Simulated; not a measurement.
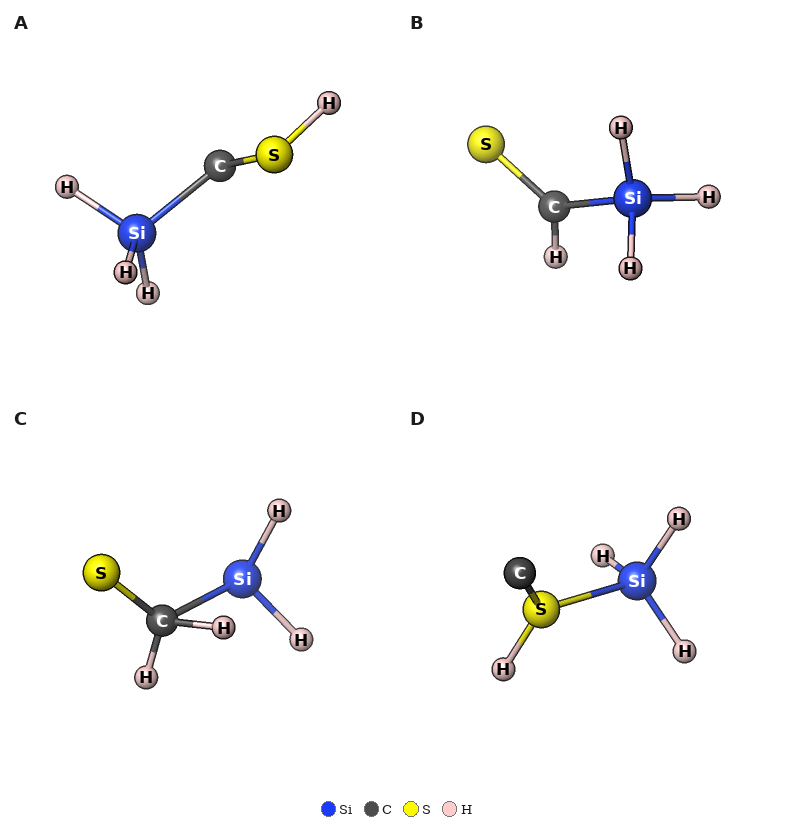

4 stationary structures of one formula. Geometries: PBE0-D4/def2-TZVP. Electronic energies: PBE-D4/def2-TZVPP, without zero-point energy. No frequency run is at hand to confirm each as a minimum. Each is one conformer, not always the lowest.

> Which is lowest in energy, and by how much?

B is lowest (Cs); C lies 1.344 eV above it (C1), A lies 1.704 eV above it (Cs), D lies 4.434 eV above it.

Run times: 4 timed runs behind this (PBE-D4/def2-TZVPP; inputs of 7 atoms) took 1.6 to 2.2 s of wall time each, on 2 threads of Arm Neoverse V1. The hosts were shared with other jobs. The program was a development build.
